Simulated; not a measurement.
# Single-point calculation, with input and output: BeC₃

BeC₃ (I4/mmm, 4 atoms in the cell), computed with DFT PBE, scalar-relativistic, plane waves, PAW, spin-polarised.

The structure was made by a generator, so it may or may not be a known phase. Figures and captions count atoms from 1; the log counts them from 0 in places.

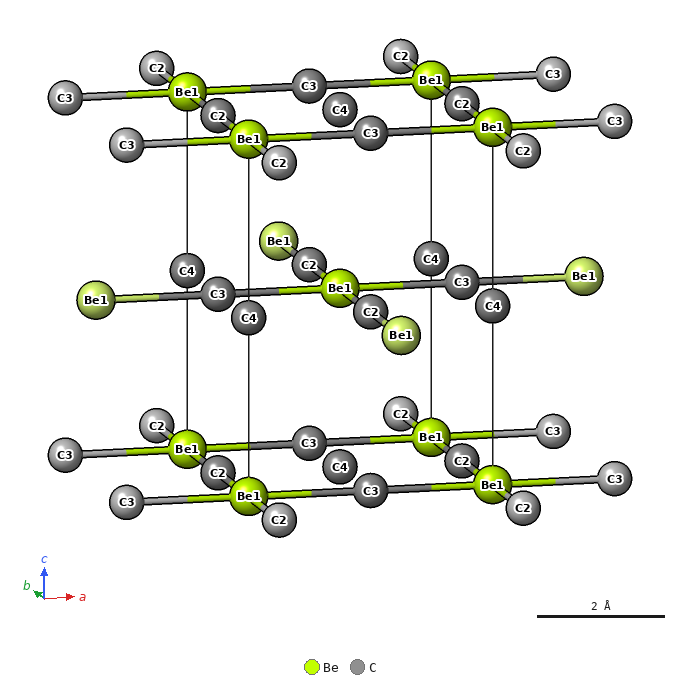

*The input geometry (ball-and-stick view of the cell 2 times as large as that of the calculation, set on its symmetry axes, seen slightly off an axis; neighbours outside the cell are drawn fainter; atoms are numbered from 1 in the order of the input). An atom can appear more than once, as a periodic image.*

The input:
```yaml
crystal:
  lattice:
    - [-1.99336636, 1.99336636, 2.88558232]
    - [1.99336636, -1.99336636, 2.88558232]
    - [1.99336636, 1.99336636, -2.88558232]
  atoms:
    - { symbol: Be, position: [0.0, 0.0, 0.0] }
    - { symbol: C, position: [0.5, 0.0, 0.5], spin: 1.0 }
    - { symbol: C, position: [0.0, 0.5, 0.5], spin: 1.0 }
    - { symbol: C, position: [0.5, 0.5, 0.0], spin: 1.0 }
basis:
  ecutwfc: 420
kpoints:
  mp_grid: { grid: [6, 6, 6] }
hamiltonian:
  xc: pbe
scf:
  occupations: { method: gaussian, width: 0.1 }
  lower_state_search: "off"
output:
  forces: true
  stress: true
  eigenvalues: true
  populations: true
magnetization:
  spin_polarized: true
```

Command:
```bash
dft run input.yaml --threads 1 --pin off --max-ram 2560MiB --backend cpu --events-out ev --progress --plain --runs-dir out
```

Output:
```
Engine: dft, x86_64-unknown-linux-gnu
Pseudopotentials: kind: paw
Pseudopotential: Be, paw, valence charge 2, recommended cutoff 420 eV (normal), Be.paw
Pseudopotential: C, paw, valence charge 4, recommended cutoff 420 eV (normal), C.paw
Functional definition: PBE
  parameter kappa = 0.804
  parameter beta = 0.06672455060314922
  exchange = pbe_x(kappa = kappa, mu = beta*pi^2/3)
  correlation = pbe_c(beta = beta)
Crystal: 4 atoms, lattice volume = 45.864 Å³
Basis set: ecut = 420 eV, 909 PW (Γ), exchange–correlation on 54×54×54 points (8 copies of the dense FFT grid, shifted against one another)
Bands: 13, of which v1, the nominal top of the filled ones, is band 7 counted from 1 (6 counted from 0)
Symmetry: 16 space group operations
Space group: I4/mmm (ITA 139), of the structure as read, at distance tolerance 3.6e-5 Å
Magnetic group: BNS 139.531 (UNI 1191), of the structure as read, at distance tolerance 3.6e-5 Å
k-points: 30 of 216
Non-local potential: Be, projectors of the file, l = 0: 2, l = 1: 2, l = 2: 1
Non-local potential: C, projectors of the file, l = 0: 2, l = 1: 2, l = 2: 1
PAW form: soft (Blöchl's): semilocal exchange-correlation on the pseudo side does not see the compensation charge
PAW one-centre angular grid: Be, 110 points (default); XC on 64 Gauss nodes
PAW one-centre angular grid: C, 110 points (default); XC on 64 Gauss nodes
Initial density: superposition of atomic densities (chi_scale 0.1, normalization cell, long waves kept (reshape's long-wave potential 0.00 eV rms))
Starting moments: Σ|m| = 3 μB on 3 of 4 sites
Initial wavefunctions: pseudopotential atomic-orbital guess
Functional: x = pbe(κ = 0.804, μ = 0.2195149727645171), c = pbe(β = 0.06672455060314922)
SCF iter   1: F=—  HF=-833.608740 eV  |F-HF|=—  |Δ(HF+E_count)|=         —  Δρ=3.98e-2 (↑3.98e-2 ↓3.78e-2)  dr2=1.69e0  dr2_m=2.78e-1  M=1.464 μB ∫|m|=1.464 μB  β_m=0.30  ethr=3.10e-3  ⟨swp⟩=5.2  Hψ=4526  notcnv=0
preconditioner: auto → Kerker (q_TF=auto, 2.239 Å⁻¹)  [metal: Δε(μ)=0.054 eV  Ē_g=9.628 eV  σ=0.100 eV  W_gap=0.30  n_scr=14 (ndim 8)  ℏωp=20.5 eV  f_vac=0.000  D(μ)=3.20/eV (n_scr^D=26)]
spin=Collinear: Kerker preconditioning applied to the charge; magnetization (m = ρ↑ − ρ↓) channel mixes plain (no charge-response kernel on spin).
SCF iter   2: F=—  HF=-833.543738 eV  |F-HF|=—  |Δ(HF+E_count)|=   6.50e-2  Δρ=2.70e-2 (↑2.70e-2 ↓2.61e-2)  dr2=4.68e-1  dr2_m=1.67e-1  M=1.353 μB ∫|m|=1.353 μB  β_m=0.30  ethr=3.10e-3  ⟨swp⟩=2.0  Hψ=1471  notcnv=0  defer=60
SCF iter   3: F=—  HF=-833.570122 eV  |F-HF|=—  |Δ(HF+E_count)|=   2.64e-2  Δρ=1.92e-2 (↑1.82e-2 ↓1.92e-2)  dr2=1.35e-1  dr2_m=1.09e-1  M=1.244 μB ∫|m|=1.244 μB  β_m=0.30  ethr=3.10e-3  ⟨swp⟩=1.7  Hψ=785  notcnv=0  defer=60
SCF iter   4: F=—  HF=-833.608385 eV  |F-HF|=—  |Δ(HF+E_count)|=   3.83e-2  Δρ=1.28e-2 (↑1.24e-2 ↓1.28e-2)  dr2=1.23e-2  dr2_m=6.39e-2  M=1.178 μB ∫|m|=1.178 μB  β_m=0.30  ethr=9.65e-4  ⟨swp⟩=2.5  Hψ=1426  notcnv=0  defer=66
SCF iter   5: F=—  HF=-833.641783 eV  |F-HF|=—  |Δ(HF+E_count)|=   3.34e-2  Δρ=1.05e-2 (↑9.62e-3 ↓1.05e-2)  dr2=4.13e-3  dr2_m=4.14e-2  M=1.111 μB ∫|m|=1.111 μB  β_m=0.30  ethr=8.76e-5  ⟨swp⟩=1.7  Hψ=1152  notcnv=0  defer=62
SCF iter   6: F=—  HF=-833.664506 eV  |F-HF|=—  |Δ(HF+E_count)|=   2.27e-2  Δρ=8.29e-3 (↑8.29e-3 ↓8.25e-3)  dr2=4.37e-4  dr2_m=2.86e-2  M=1.042 μB ∫|m|=1.042 μB  β_m=0.30  ethr=2.95e-5  ⟨swp⟩=2.3  Hψ=1156  notcnv=0  defer=61
SCF iter   7: F=—  HF=-833.679122 eV  |F-HF|=—  |Δ(HF+E_count)|=   1.46e-2  Δρ=7.28e-3 (↑7.28e-3 ↓7.12e-3)  dr2=3.46e-4  dr2_m=2.17e-2  M=0.965 μB ∫|m|=0.965 μB  β_m=0.30  ethr=3.12e-6  ⟨swp⟩=2.0  Hψ=1142  notcnv=0  defer=61
SCF iter   8: F=—  HF=-833.689573 eV  |F-HF|=—  |Δ(HF+E_count)|=   1.05e-2  Δρ=6.24e-3 (↑6.20e-3 ↓6.24e-3)  dr2=8.29e-5  dr2_m=1.63e-2  M=0.901 μB ∫|m|=0.901 μB  β_m=0.30  ethr=2.47e-6  ⟨swp⟩=2.3  Hψ=1189  notcnv=0  defer=61
Mixer restart at iter 8: flushing history
spin-set hold released at iteration 8 (site moments contracting): the magnetisation degrees of freedom join the quasi-Newton model from the next iteration; the mixer history was flushed
SCF iter   9: F=—  HF=-833.697415 eV  |F-HF|=—  |Δ(HF+E_count)|=   7.84e-3  Δρ=5.61e-3 (↑5.60e-3 ↓5.61e-3)  dr2=2.85e-4  dr2_m=1.31e-2  M=0.834 μB ∫|m|=0.835 μB  β_m=0.28  ethr=5.92e-7  ⟨swp⟩=2.0  Hψ=1161  notcnv=0  defer=61
SCF iter  10: F=—  HF=-833.716734 eV  |F-HF|=—  |Δ(HF+E_count)|=   1.93e-2  Δρ=3.97e-3 (↑3.97e-3 ↓3.97e-3)  dr2=9.45e-4  dr2_m=6.41e-3  M=0.601 μB ∫|m|=0.601 μB  β_m=0.38  ethr=5.92e-7  ⟨swp⟩=3.1  Hψ=1396  notcnv=0  defer=62
SCF iter  11: F=—  HF=-833.729499 eV  |F-HF|=—  |Δ(HF+E_count)|=   1.28e-2  Δρ=2.27e-3 (↑2.27e-3 ↓2.10e-3)  dr2=1.07e-3  dr2_m=1.75e-3  M=0.371 μB ∫|m|=0.372 μB  β_m=0.62  ethr=5.92e-7  ⟨swp⟩=3.3  Hψ=1522  notcnv=0  defer=62
SCF iter  12: F=—  HF=-833.734421 eV  |F-HF|=—  |Δ(HF+E_count)|=   4.92e-3  Δρ=2.10e-3 (↑2.10e-3 ↓2.00e-3)  dr2=2.56e-3  dr2_m=7.24e-4  M=0.148 μB ∫|m|=0.172 μB  β_m=0.81  ethr=5.92e-7  ⟨swp⟩=3.2  Hψ=1536  notcnv=0  defer=60
SCF iter  13: F=—  HF=-833.734485 eV  |F-HF|=—  |Δ(HF+E_count)|=   6.34e-5  Δρ=1.05e-3 (↑9.24e-4 ↓1.05e-3)  dr2=4.33e-4  dr2_m=2.64e-4  M=0.173 μB ∫|m|=0.180 μB  β_m=0.90  ethr=5.92e-7  ⟨swp⟩=2.0  Hψ=1216  notcnv=0  defer=60
SCF iter  14: F=—  HF=-833.735121 eV  |F-HF|=—  |Δ(HF+E_count)|=   6.36e-4  Δρ=4.54e-4 (↑4.54e-4 ↓2.40e-4)  dr2=7.94e-5  dr2_m=4.31e-5  M=0.124 μB ∫|m|=0.125 μB  β_m=0.95  ethr=5.92e-7  ⟨swp⟩=2.5  Hψ=1266  notcnv=0  defer=60
SCF iter  15: F=—  HF=-833.735265 eV  |F-HF|=—  |Δ(HF+E_count)|=   1.44e-4  Δρ=2.88e-4 (↑2.88e-4 ↓2.87e-4)  dr2=2.64e-5  dr2_m=2.31e-5  M=0.092 μB ∫|m|=0.094 μB  β_m=0.98  ethr=5.67e-7  ⟨swp⟩=2.0  Hψ=1196  notcnv=0  defer=60
SCF iter  16: F=—  HF=-833.735377 eV  |F-HF|=—  |Δ(HF+E_count)|=   1.13e-4  Δρ=1.78e-4 (↑1.78e-4 ↓1.70e-4)  dr2=1.53e-5  dr2_m=8.06e-6  M=0.051 μB ∫|m|=0.053 μB  β_m=0.99  ethr=1.88e-7  ⟨swp⟩=2.0  Hψ=1159  notcnv=0  defer=61
SCF iter  17: F=—  HF=-833.735419 eV  |F-HF|=—  |Δ(HF+E_count)|=   4.18e-5  Δρ=6.38e-5 (↑6.38e-5 ↓4.33e-5)  dr2=1.90e-6  dr2_m=7.50e-7  M=0.017 μB ∫|m|=0.018 μB  β_m=0.99  ethr=1.09e-7  ⟨swp⟩=2.0  Hψ=1167  notcnv=0  defer=61
SCF iter  18: F=—  HF=-833.735424 eV  |F-HF|=—  |Δ(HF+E_count)|=   5.10e-6  Δρ=1.60e-5 (↑1.60e-5 ↓5.87e-6)  dr2=1.27e-7  dr2_m=2.18e-8  M=0.001 μB ∫|m|=0.001 μB  β_m=1.00  ethr=1.36e-8  ⟨swp⟩=2.6  Hψ=1313  notcnv=0  defer=60
iter 19 did not close the SCF: its close was put off for a magnetic moment that had not settled (scf_convergence_deferred on its scf_iter line)
SCF iter  19: F=-833.735424 eV  HF=-833.735424 eV  |F-HF|=2.17e-9  |Δ(HF+E_count)|=   3.16e-8  Δρ=2.83e-6 (↑2.78e-6 ↓2.83e-6)  dr2=2.61e-9  dr2_m=2.75e-9  M=0.001 μB ∫|m|=0.001 μB  β_m=1.00  ethr=7.14e-10  ⟨swp⟩=7.4  Hψ=3454  notcnv=0
iter 20 did not close the SCF: its close was put off for a magnetic moment that had not settled (scf_convergence_deferred on its scf_iter line)
SCF iter  20: F=-833.735424 eV  HF=-833.735424 eV  |F-HF|=7.14e-10  |Δ(HF+E_count)|=   7.77e-9  Δρ=1.63e-6 (↑1.63e-6 ↓9.82e-7)  dr2=3.92e-10  dr2_m=6.76e-10  M=0.001 μB ∫|m|=0.001 μB  β_m=1.00  ethr=1.87e-11  ⟨swp⟩=1.0  Hψ=2176  notcnv=0
iter 21 did not close the SCF: its close was put off for a magnetic moment that had not settled (scf_convergence_deferred on its scf_iter line)
SCF iter  21: F=-833.735424 eV  HF=-833.735424 eV  |F-HF|=1.53e-10  |Δ(HF+E_count)|=   5.98e-9  Δρ=5.82e-7 (↑5.82e-7 ↓3.40e-7)  dr2=3.09e-10  dr2_m=4.87e-11  M=0.000 μB ∫|m|=0.000 μB  β_m=1.00  ethr=2.80e-12  ⟨swp⟩=1.0  Hψ=2451  notcnv=0
SCF iter  22: F=-833.735424 eV  HF=-833.735424 eV  |F-HF|=2.50e-12  |Δ(HF+E_count)|=  5.06e-10  Δρ=1.34e-7 (↑1.34e-7 ↓1.19e-7)  dr2=1.49e-11  dr2_m=3.50e-12  M=0.000 μB ∫|m|=0.000 μB  ethr=2.21e-12  ⟨swp⟩=1.0  Hψ=2174  notcnv=0
WARN: the starting moments were not kept: the SCF closed with an absolute magnetisation of 4.6e-5 μB, where they sum to 3 μB in size (3 sites). That is at most 0.1 of that sum. Measured as dr2_m measures the in/out step, that magnetisation stands 4.0e-10 eV from none, at or under the dr2_threshold of 1.0e-7 eV: it is no larger than a step whose dr2_m would equal this threshold. The system may hold no moment; this SCF shows only that its start led to no more than that. To try another start: raise the starting moments (crystal.atoms[].spin, magnetization.per_species, magnetization.initial_magnetization, or on a non-collinear deck that types none of these the spinor_matrix: blocks that start its atoms; where the total moment is fixed, keep their sum and leave initial_magnetization as it is; typed ones take the place of any that the run laid by itself, positive ones on a crystal's lanthanoids without a Hubbard term where scf.initial_density.shell_occupations: [] is typed) or, if the notice of its spin-set hold's release reads "site moments contracting" or "site moments show no strong build", lengthen the hold (scf.mixing.spin_hold: { on: { confirm: 4 } }). Each may lead to a state that holds a moment. A second SCF, from the converged charge density, with the starting moments and any scf.initial_density.shell_occupations laid on it anew, would have followed, and was not run: the deck does not ask for one (magnetization.retry_lost_moments is false, the default). To let it run, set magnetization.retry_lost_moments: true and run the deck again, where that key's refused combinations let it; where memory then withholds it, that run's warning says so.
SCF 1 converged in 22 iterations: F = -833.735424 eV  dr2 = 1.49e-11
  greatest PAW one-centre occupation: 0.710 electrons in one spin orbital (limit 2), on the C atom at site 2 (counted from 0), in its partial waves of l = 0
```

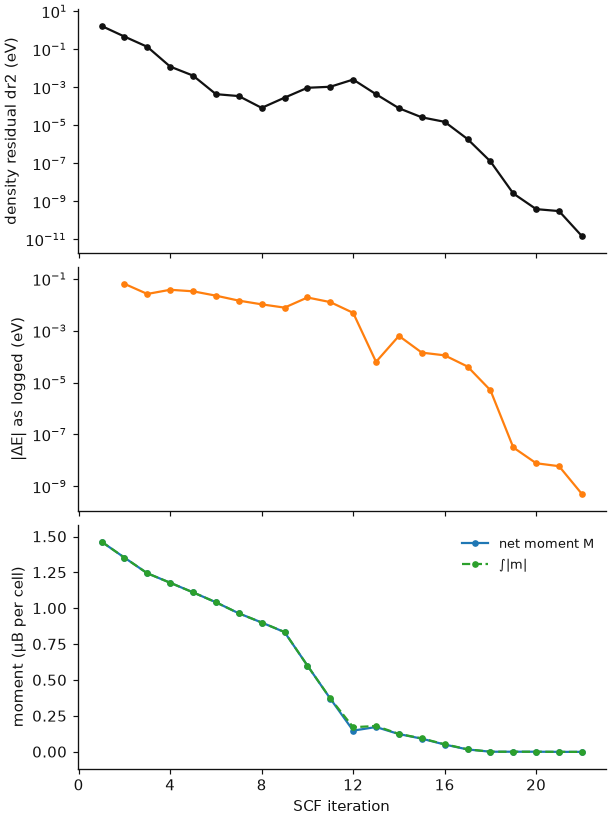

*Convergence of the self-consistent field: density residual dr2, size of the energy change and magnetic moment against the SCF iteration.*

The residual falls unevenly and jumps up by a factor of two or more 3 times on the way down. The net moment goes from 1.5 to 0.0 μB per cell, and ∫|m| falls to zero.

```
SCF converged after 22 iterations
Magnetization: 0.0000 μB (7.0000 up, 7.0000 down)
Absolute magnetization: 0.0000 μB (∫|ρ↑−ρ↓|, with the PAW one-centre terms)
Spin contamination: 0.0000 ħ² per cell (⟨S²⟩ above its minimum at these occupations)
Per-site moments (μB) at R_I (Å): [(1.4604350343428305e-6, 0.8222636235), (1.2958968900118477e-5, 0.8222636235), (1.295896890010831e-5, 0.8222636235), (2.3418655836103357e-6, 0.8222636235)]
Free energy (F): -833.735424 eV
Harris-Foulkes:  -833.735424 eV  (|F-HF|=2.50e-12)
Internal energy: -833.718238 eV  (E = F + TS)
E sigma→0 (E₀):  -833.726831 eV
Entropy (-TS):   -0.017186 eV (-4.296 meV/atom)
Fermi energy:    3.865897 eV
--- Per-component energies (eV) ---
  E_band       = -19.829160
  E_kinetic    = 244.241842
  E_local      = -296.540745  (includes V_loc(G=0)·N_el)
  E_nonlocal   = 86.793210
  E_hartree    = 71.676787
  E_xc         = -151.569062
  E_vxc        = -182.967625  (∫ρ·V_xc dr)
  E_paw        = -351.864093  (= ΣΔE_a)
  E_vpaw       = -14.709424  (= ΣTr[D̂ρ^β])
  E_aug_tail   = 0.000008  (compensation charges beyond the density's cutoff)
  E_ewald      = -436.456186
  E_smearing   = -0.017186  (= −TS)
  E_closure    = 0.000000  (closes the sum)
  Σ components = -833.735424   (vs F -833.735424, Δ=0.00e0)
--- Forces (eV/Å), atoms counted from 1 ---
  atom   1  Be    -0.00000000     0.00000000     0.00000000
  atom   2  C      0.00000000     0.00000000    -0.00000000
  atom   3  C      0.00000000     0.00000000    -0.00000000
  atom   4  C      0.00000000     0.00000000     0.00000000
  max |Σ_I F_I| component: 4.05e-30 eV/Å
--- Stress (GPa, compression-positive) ---
      -38.082636       0.000000       0.000000
        0.000000     -38.082636       0.000000
        0.000000      -0.000000     -11.210262
  P = ⅓ Tr σ = -29.1252 GPa (-291.252 kbar)
--- Band table (eV; the first three rows and the last of 60) ---
  k-point 0 ↑: bands = ["-9.7274", "-2.7696", "-0.8574", "-0.8574", "-0.0963", "3.2743", "3.3088", "3.3088", "3.7805", "6.0860", "9.5700", "12.7797", "12.7797"]
  k-point 1 ↑: bands = ["-9.3580", "-3.9486", "-2.5953", "0.9389", "1.2482", "2.7519", "3.2955", "3.3323", "3.7616", "5.8283", "10.3021", "11.9473", "12.0517"]
  k-point 2 ↑: bands = ["-8.2787", "-5.0587", "-4.6020", "-0.0431", "2.6136", "3.1192", "3.7093", "4.9687", "5.0323", "5.9625", "9.3744", "10.4607", "10.8142"]
  k-point 29 ↓: bands = ["-8.5386", "-3.8525", "-1.6139", "-1.6139", "-1.1027", "-0.6287", "3.7273", "3.7273", "7.0400", "7.1408", "11.0056", "12.6282", "13.2004"]
--- Löwdin populations: 4 sites ---
  site symbol       q [e]    m [muB]
     0     Be      0.4789    -0.0000
     1      C      4.5869     0.0000
     2      C      4.5869     0.0000
     3      C      4.1201     0.0000
  spilling = 0.016234 (of n_electrons = 14.000000)
```

Results in brief:

| quantity | value |
| --- | --- |
| outcome | converged |
| space group (tolerance 0.01 Å) | I4/mmm (139) |
| electrons treated | 14 |
| free energy | −833.7354 eV |
| Fermi energy | 3.866 eV |
| gap on the k-point mesh | none (metallic) |
| net moment of the cell | 0.00 μB |
| integrated absolute moment | 0.00 μB |
| pressure | −29.13 GPa |
| largest force (length of the vector) | under 0.001 eV/Å |
| hardware | 1 thread of Intel Xeon @ 2.70GHz, 189 GiB of memory available, shared host |
| wall time | 4 s |
| peak memory | 0.33 GiB |

The program warns: some starting moments were not kept.
